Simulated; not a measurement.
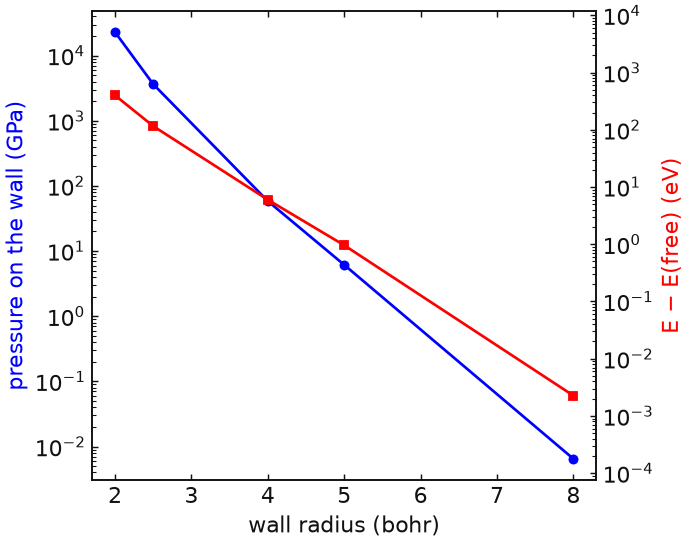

The seaborgium ion Sg²⁺ in the configuration [Rn] 5f14 6d3 7s1 (high spin). It is put inside a hard spherical wall of varying radius. Theory: scalar-relativistic Kohn-Sham, LDA (Slater exchange, Perdew-Wang correlation), spin-polarised, spherical densities, finite nucleus (computed with the in-house radial solver). The plot shows the pressure on the wall (left axis) and the energy above the free species (right axis).

### How do pressure and energy grow as the wall closes in?

The pressure grows from 0.0065 GPa at 8 bohr through 58 GPa at 4 bohr to 23000 GPa at 2 bohr, and the energy above the free species from 0.00226 eV through 5.99 eV to 398.3 eV. The pressure is −dE/dV with V = 4πR³/3.

Time and hardware: 8 timed runs behind this needed 0.31 to 0.36 s of wall time each (median 0.34 s), on one thread (processor not recorded).
